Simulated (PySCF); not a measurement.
PH₃O₃: NMR shielding calculation

System: PH₃O₃ (phosphorous acid).
Method: GIAO PBE0/pcSseg-1 NMR shielding, non-relativistic, gas phase (PySCF 2.14.0).

The geometry comes from this level: GFN2-xTB, normal-mode sample at 300 K. It belongs to a series of runs on one base structure; here: normal-mode sample 0 at 300 K. Figures and captions count atoms from 1; the log counts them from 0 in places.

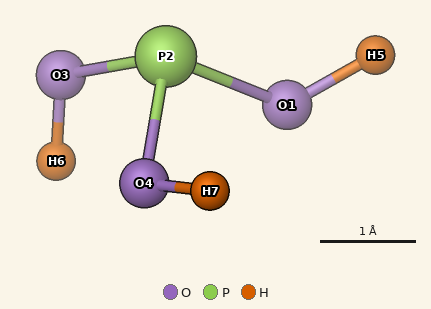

**Figure 1.** The structure as given in the input (ball-and-stick view, seen at an oblique angle; atoms are numbered from 1 in the order of the input). Bond lengths as drawn: H–O 0.97 to 1.07 Å and O–P 1.57 to 1.67 Å.

### The input
```
{"job": {"kind": "nmr", "xc": "PBE0", "basis": "pcSseg-1"}, "charge": 0, "multiplicity": 1}
O      1.006595    -0.402759     0.790319
P      0.276805     0.168065    -0.597294
O     -0.638689    -1.092002    -0.826832
O     -0.786718     1.165102     0.070341
H      2.056901    -0.295341     0.942894
H     -1.224890    -1.282285    -0.081296
H     -0.342660     2.016323     0.361266
```

The first line tells a small driver script what to run in PySCF; the rest is the geometry in Å.

Run on 1 CPU thread, shared host.

Run as:
```bash
OMP_NUM_THREADS=1 python <driver script> task.json out
```

### Output
```
coarse grid: 6744 points
cycle   1  E = -568.2246107955  dE =  6.948e-01  |g| = 1.046e+00  |ddm| = 2.466e+00
cycle   2  E = -568.0118880931  dE =  2.127e-01  |g| = 1.508e+00  |ddm| = 1.411e+00
cycle   3  E = -568.4140861222  dE = -4.022e-01  |g| = 8.200e-02  |ddm| = 8.951e-01
cycle   4  E = -568.4149274174  dE = -8.413e-04  |g| = 5.676e-02  |ddm| = 9.552e-02
cycle   5  E = -568.4154847999  dE = -5.574e-04  |g| = 1.046e-02  |ddm| = 3.792e-02
cycle   6  E = -568.4155047045  dE = -1.990e-05  |g| = 2.363e-03  |ddm| = 9.775e-03
cycle   7  E = -568.4155056906  dE = -9.861e-07  |g| = 6.631e-04  |ddm| = 2.243e-03
final grid: 61672 points
cycle   8  E = -568.4674807525  dE = -1.828e-05  |g| = 8.097e-03  |ddm| = 1.316e-02
cycle   9  E = -568.4674688142  dE =  1.194e-05  |g| = 1.154e-02  |ddm| = 1.004e-02
cycle  10  E = -568.4674909739  dE = -2.216e-05  |g| = 7.050e-04  |ddm| = 6.236e-03
cycle  11  E = -568.4674910531  dE = -7.918e-08  |g| = 2.715e-04  |ddm| = 5.865e-04
cycle  12  E = -568.4674910653  dE = -1.221e-08  |g| = 5.983e-05  |ddm| = 1.834e-04
cycle  13  E = -568.4674910660  dE = -6.519e-10  |g| = 1.386e-05  |ddm| = 5.561e-05
```

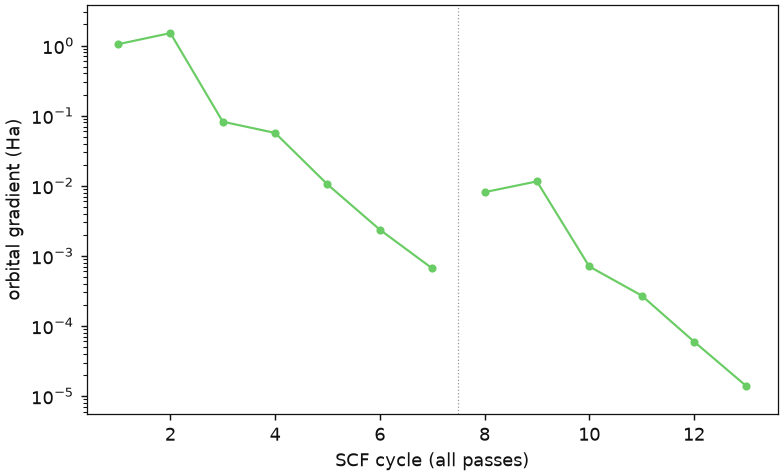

**Figure 2.** Convergence of the self-consistent field: orbital gradient against the SCF cycle. The dotted line marks the change from a coarse to the final integration grid. The first 7 cycles use a coarse grid, the final grid takes over at cycle 8, and the field converges after 13 cycles in all.

```
converged SCF energy = -568.4674910660

GIAO shielding tensors (ppm)
atom      isotropic    diamagn.    paramagn.     s11        s22        s33       span
  0 O      153.849     394.709    -240.859     54.450    153.026    254.071    199.621
  1 P      190.187     962.750    -772.564    123.758    134.517    312.284    188.526
  2 O      226.503     390.495    -163.992    164.803    235.586    279.119    114.316
  3 O      186.652     392.863    -206.212     96.836    213.544    249.576    152.740
  4 H       25.190      27.055      -1.866     20.299     21.319     33.952     13.653
  5 H       28.182      31.709      -3.528     22.591     23.593     38.361     15.769
  6 H       28.207      29.456      -1.249     21.862     24.528     38.232     16.369
```

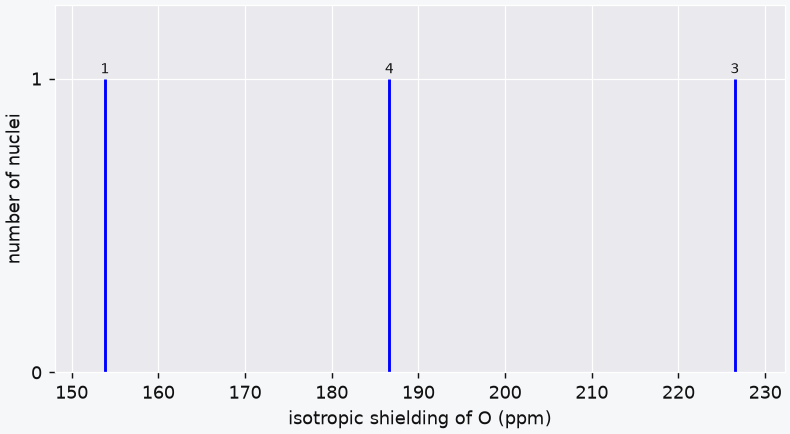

**Figure 3.** Isotropic shieldings of the oxygen nuclei in this fixed geometry, labelled by atom number; shielding grows to the right, so chemical shift grows to the left. The least shielded is O1 (153.8 ppm), the most shielded O3 (226.5 ppm).

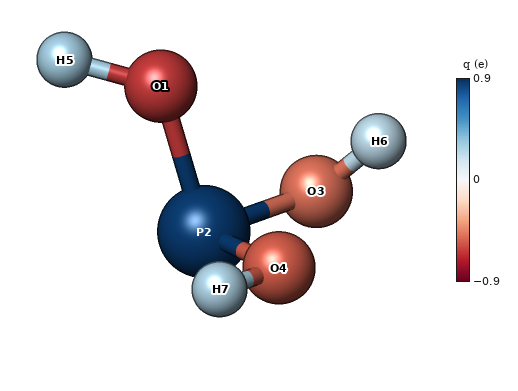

**Figure 4.** Mulliken charges, as the colour of each atom (ball-and-stick view, seen at a tilt; atoms are numbered from 1 in the order of the input). By element: O −0.63 to −0.49, P +0.86 and H +0.24 to +0.30 e.

### Summary

| quantity | value |
| --- | --- |
| outcome | converged |
| total energy | −568.467491 hartree |
| HOMO | −7.05 eV |
| LUMO | 0.58 eV |
| dipole moment | 2.55 D |
| isotropic shielding, O | 153.8 to 226.5 ppm |
| isotropic shielding, P | 190.2 ppm |
| isotropic shielding, H | 25.2 to 28.2 ppm |
| wall time | 15 s |
| peak memory | 0.4 GiB |
